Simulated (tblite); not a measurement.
# C2H5NOSi (SMILES O=C/C=N/[SiH3]) at IPEA1-xTB

Aim: the vertical electron affinity of C2H5NOSi at IPEA1-xTB, from 2 runs. Input form: an ASE script.

Program for the calculation: tblite 0.8.0.

6 further runs of the same task are left out: 1 that didn't finish, 5 set aside as unsound or not needed.

## (1) The molecule

C2H5NOSi has 10 atoms, charge 0, and is taken as a singlet. As SMILES, `O=C/C=N/[SiH3]`. The coordinates come from a GFN2-xTB relaxation. This is one conformer, not always the lowest.

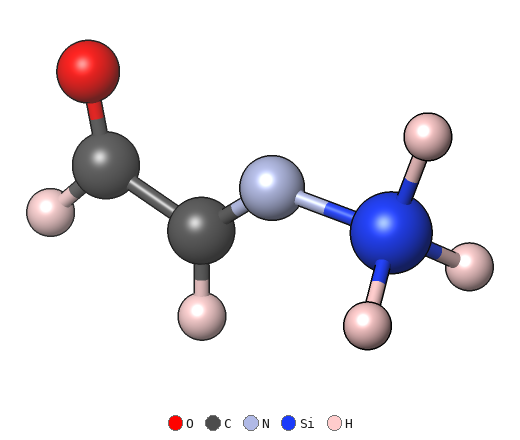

The structure, seen from a chosen angle (oxygen red, carbon dark grey, nitrogen light blue, silicon blue, hydrogen pink).

## (2) The energy at IPEA1-xTB

calc.py

```python
"""IPEA1-xTB single point with ASE"""
import json
import numpy as np
from ase.io.zmatrix import parse_zmatrix
from tblite.ase import TBLite
from ase.units import kJ, mol as mol_
from ase.units import Debye

mol = parse_zmatrix("""
O
C 1 1.197402
C 2 1.494741 1 125.29477
N 3 1.250015 2 120.45629 1 -1.68861
Si 4 1.730612 3 135.0318 2 179.99982
H 2 1.109965 1 121.61455 3 179.93925
H 3 1.099413 4 125.13276 5 0.00901
H 5 1.463848 4 109.9719 3 -57.98454
H 5 1.46367 8 109.24368 4 -119.95708
H 5 1.456071 9 112.59282 8 125.74108
""")
start = mol.get_positions()

mol.calc = TBLite(
    method="IPEA1-xTB",
    mixer_damping=0.8,
    guess="sad",
    spin_polarization=1.0,
)
print(f"Energy: {mol.get_potential_energy() / (kJ / mol_):.6f} kJ/mol")
print(f"Dipole: {np.linalg.norm(mol.get_dipole_moment()) / Debye:.4f} D")
print("Charges:", np.round(mol.get_charges(), 4))
json.dump(dict(energy=mol.get_potential_energy(), forces=mol.get_forces().tolist(), dipole=mol.get_dipole_moment().tolist(), charges=mol.get_charges().tolist(),
               symbols=mol.get_chemical_symbols(), start=start.tolist(), final=mol.positions.tolist()), open("results.json", "w"))
```

On the command line:

```bash
$ python calc.py
```

What it wrote:

```text
------------------------------------------------------------
  cycle        total energy    energy error   density error
------------------------------------------------------------
      1     -17.52965569711  -1.7760981E+01   3.6460378E-01
      2     -14.46047504530   3.0691807E+00   7.5232996E-01
      3     -16.93764401619  -2.4771690E+00   2.6055431E-01
      4     -17.87765180714  -9.4000779E-01   1.1767251E-01
      5     -17.97495399895  -9.7302192E-02   6.9542916E-02
      6     -17.97516294346  -2.0894451E-04   6.9454366E-02
      7     -17.94709258656   2.8070357E-02   8.1236307E-02
      8     -17.98560655008  -3.8513964E-02   6.3462906E-02
      9     -18.04114515331  -5.5538603E-02   1.5798456E-02
     10     -18.04383492657  -2.6897733E-03   8.2197264E-03
     11     -18.04482547394  -9.9054737E-04   6.7905187E-04
     12     -18.04483254186  -7.0679187E-06   1.2716500E-04
     13     -18.04483274080  -1.9893701E-07   3.8477821E-05
     14     -18.04483275686  -1.6063893E-08   1.7612672E-05
------------------------------------------------------------

 total:                                   0.008 sec
Energy: -47376.701885 kJ/mol
Dipole: 4.1917 D
Charges: [-0.2529  0.1597  0.1179 -0.2144  0.2024  0.0625  0.0781 -0.0508 -0.0503
 -0.0523]
```

It took 0.47 s on 1 thread of Arm Neoverse V2, shared host.

## (3) The doublet anion

xtb_job.py

```python
import json
import numpy as np
from ase.io.zmatrix import parse_zmatrix
from tblite.ase import TBLite
from ase.units import Debye

molecule = parse_zmatrix("""
O
C 1 1.197402
C 2 1.494741 1 125.29477
N 3 1.250015 2 120.45629 1 -1.68861
Si 4 1.730612 3 135.0318 2 179.99982
H 2 1.109965 1 121.61455 3 179.93925
H 3 1.099413 4 125.13276 5 0.00901
H 5 1.463848 4 109.9719 3 -57.98454
H 5 1.46367 8 109.24368 4 -119.95708
H 5 1.456071 9 112.59282 8 125.74108
""")
start = molecule.get_positions()

molecule.calc = TBLite(
    method="IPEA1-xTB",
    charge=-1,
    multiplicity=2,
    mixer_damping=0.8,
    guess="sad",
    spin_polarization=1.0,
)
print(f"Energy: {molecule.get_potential_energy():.6f} eV")
print(f"Dipole: {np.linalg.norm(molecule.get_dipole_moment()) / Debye:.4f} D")
for a, q in zip(molecule, molecule.get_charges()):
    print(f"{a.symbol}{a.index + 1} {q:+.4f}")
json.dump(dict(energy=molecule.get_potential_energy(), forces=molecule.get_forces().tolist(), dipole=molecule.get_dipole_moment().tolist(), charges=molecule.get_charges().tolist(),
               symbols=molecule.get_chemical_symbols(), start=start.tolist(), final=molecule.positions.tolist()), open("results.json", "w"))
```

On the command line:

```bash
$ python xtb_job.py
```

What it wrote:

```text
------------------------------------------------------------
  cycle        total energy    energy error   density error
------------------------------------------------------------
      1     -17.86145127100  -1.8092776E+01   3.9547548E-01
      2     -15.41462268506   2.4468286E+00   7.3168612E-01
      3     -16.14056097258  -7.2593829E-01   3.2244034E-01
      4     -18.11219096387  -1.9716300E+00   1.6522514E-01
      5     -18.23980967170  -1.2761871E-01   1.1777282E-01
      6     -18.26353383411  -2.3724162E-02   9.2444715E-02
      7     -18.26717630958  -3.6424755E-03   8.1736830E-02
      8     -18.27543815034  -8.2618408E-03   5.1046053E-02
      9     -18.28434955350  -8.9114032E-03   2.9785941E-02
     10     -18.28671660863  -2.3670551E-03   2.2087295E-02
     11     -18.29048527871  -3.7686701E-03   5.8983585E-03
     12     -18.29069835777  -2.1307905E-04   7.9529336E-03
     13     -18.29086479691  -1.6643914E-04   9.2714665E-04
     14     -18.29086764486  -2.8479523E-06   5.2663000E-04
     15     -18.29086957340  -1.9285409E-06   9.1911871E-05
     16     -18.29086961827  -4.4867420E-08   4.9524691E-05
     17     -18.29086962570  -7.4272641E-09   7.2490073E-06
------------------------------------------------------------

 total:                                   0.010 sec
Energy: -497.719914 eV
Dipole: 10.0351 D
O1 -0.4003
C2 +0.0696
C3 +0.0177
N4 -0.3116
Si5 -0.0290
H6 -0.0407
H7 -0.0091
H8 -0.0985
H9 -0.0985
H10 -0.0996
```

It took 0.46 s on 1 thread of Arm Neoverse V2, shared host.

## (4) Results

At IPEA1-xTB:

```
                                         quantity         value
                   singlet C2H5NOSi: total energy  -18.04483 Eh
                  singlet C2H5NOSi: dipole moment        4.19 D
       singlet C2H5NOSi: largest force on an atom    1.867 eV/Å
                      doublet anion: total energy  -18.29087 Eh
          doublet anion: largest force on an atom    8.743 eV/Å
vertical electron affinity (to the doublet anion)      6.695 eV
```

What this shows: At fixed nuclei the extra electron is bound by 6.70 eV (646 kJ/mol). The largest force (singlet C2H5NOSi) is 1.87 eV/Å: the shape isn't a stationary point for this species at this level. A minimal valence basis can't be trusted even for the sign of an electron affinity. No empirical shift is applied, and without it xTB methods put this difference several eV too high. Mulliken charges (singlet C2H5NOSi) run from -0.25 on O1 to +0.20 on Si5. Mulliken charges (doublet anion) run from -0.40 on O1 to +0.07 on C2.
